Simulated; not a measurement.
H4OSi···SiH4

Input file:

```
crystal:
  periodic: [false, false, false]
  atoms:
    - {symbol: Si, position_ang: [-0.182237, 1.404783, -1.112439]}
    - {symbol: O, position_ang: [-0.115447, 2.208599, 0.324008]}
    - {symbol: H, position_ang: [1.137915, 0.826456, -1.484723]}
    - {symbol: H, position_ang: [-1.170281, 0.317164, -0.922997]}
    - {symbol: H, position_ang: [-0.623971, 2.296323, -2.220076]}
    - {symbol: H, position_ang: [0.712865, -0.685615, 1.312877]}
    - {symbol: Si, position_ang: [0.091982, -1.998487, 1.004188]}
    - {symbol: H, position_ang: [0.489565, 2.947447, 0.395940]}
    - {symbol: H, position_ang: [0.664055, -3.039303, 1.896763]}
    - {symbol: H, position_ang: [0.370602, -2.358568, -0.409618]}
    - {symbol: H, position_ang: [-1.375150, -1.918795, 1.215976]}
basis:
  gaussian: {orbitals: def2-TZVPP}
hamiltonian: {xc: pbe0, dispersion: d4}
output: {orbitals: {seedname: orbitals}}
```

Command:

```sh
dft run in.yaml --threads 4 --pin off --events-out ev --progress --plain --max-ram 9574MiB
```

The reactant side of a reaction path; geometry: PBE0-D4/def2-TZVP.

The calculation used RKS PBE0-D4/def2-TZVPP.

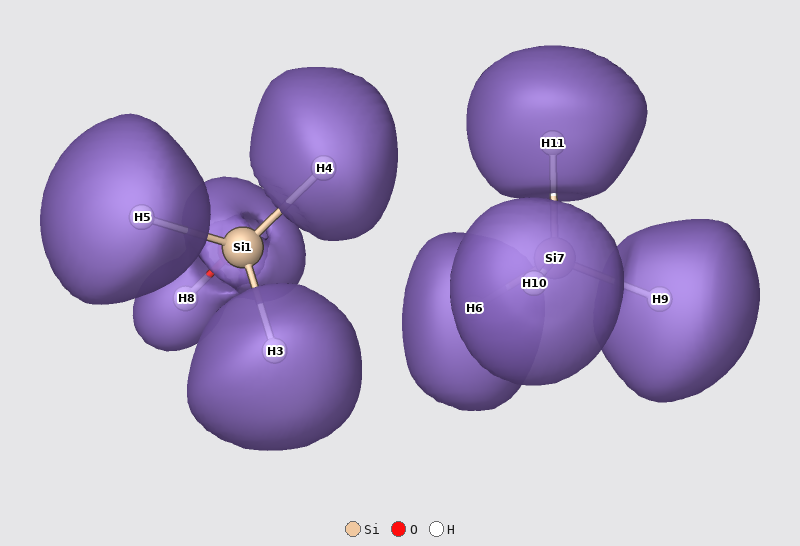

Figure 1. Isosurface of the ELF at 0.8 (purple), seen from one side. Core shells and regions of very low density are left out.

What do the ELF domains correspond to?

The surface consists of seven regions around hydrogen nuclei and one joined region spread over several atoms (H, O), in which their bonds and any lone pairs are merged. Along the contacts the grid gives the following. Si1···Si7 (4.02 Å): the ELF dips to about 0 between them: a non-bonded, intermolecular contact. Si–O (1.65 Å): the ELF peaks at about 0.90 between the atoms; a polar covalent bond.

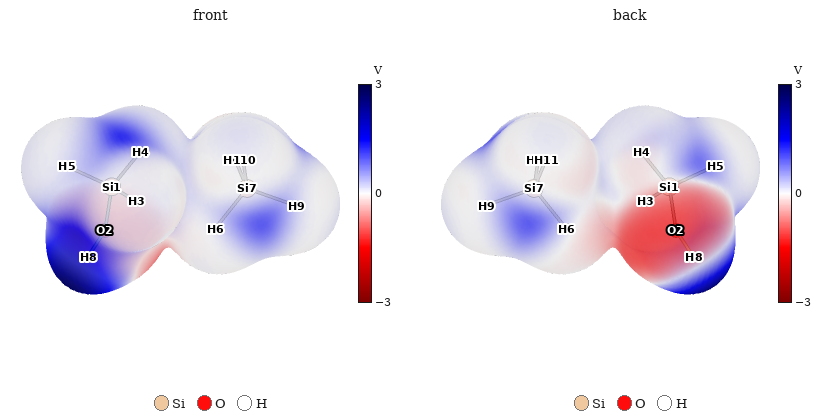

Figure 2. The electrostatic potential painted on the density surface at 0.002 e/bohr³, seen from the front and from behind; red is negative and blue positive.

Which sites attract a positive test charge, and which a negative one?

A positive charge is drawn to the negative regions and a negative charge to the positive ones. The most negative region (about −1.3 V, or −30 kcal/mol for a unit charge) lies over O2, the most positive (about +2.7 V, or +62 kcal/mol for a unit charge) over H8. O2 is a likely acceptor of a hydrogen bond.

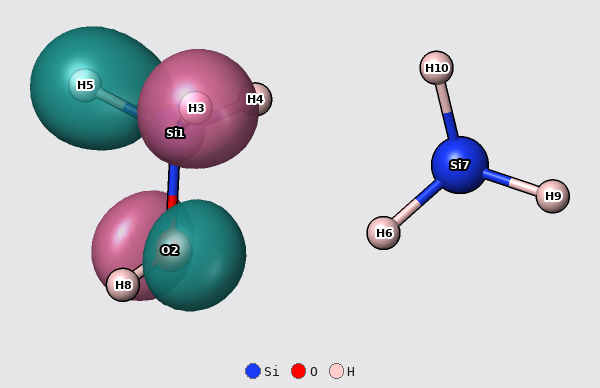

Figure 3. The HOMO at ±0.15 Å⁻³ᐟ² (teal and pink are the two phases), seen across its widest extent.

What is the character of this orbital?

Its weight (Hirshfeld) is mainly on O2 (about 40 %), Si1 (about 25 %), H5 (about 15 %) and H3 (about 15 %). Its energy is −8.76 eV.

Timing: the PBE0-D4/def2-TZVPP run behind this (11 atoms in its input) took 4.3 s of wall time on 4 threads of Intel Xeon at 2.5 GHz. The host was shared, and the program was a development build.
